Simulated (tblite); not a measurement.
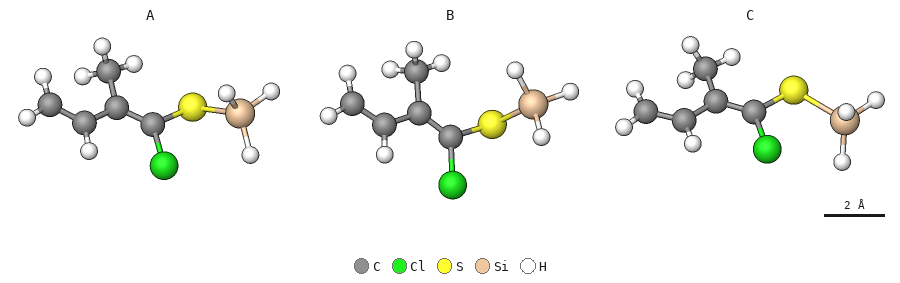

3 geometries from one relaxation of C$_{5}$H$_{9}$ClSSi, in shuffled order. The picture is a ball-and-stick view, seen at a tilt.

Theory: tblite, GFN2-xTB geometry optimisation, gas phase. 

Put them in the order of the run, from the start to the converged end.

Answer. B, A, C. They are steps 0, 84, 168, at +23.0 kJ/mol, +4.45 kJ/mol relative to the last. The atom that moves furthest after the best rigid fit is an H atom (1.88 Å). Largest moves by element: H 1.88 Å, Cl 1.65 Å, S 1.32 Å, C 1.01 Å, Si 0.66 Å. Some distances before and after: Cl–Si 3.857 → 3.022 Å, C–C 1.533 → 1.500 Å, H–Si 1.486 → 1.455 Å, C–C 1.469 → 1.450 Å. Among the angles between lasting bonds that change: S–Si–H 108.8° → 99.4°, H–Si–H 109.9° → 114.7°, C–C–C 114.3° → 118.1°. Among other motions, groups turn about C–S by about 80°. After 168 geometry steps the energy has fallen by 23.0 kJ/mol. Cost: 2.7 s on 1 thread of Arm Neoverse N1, with other jobs on the host.
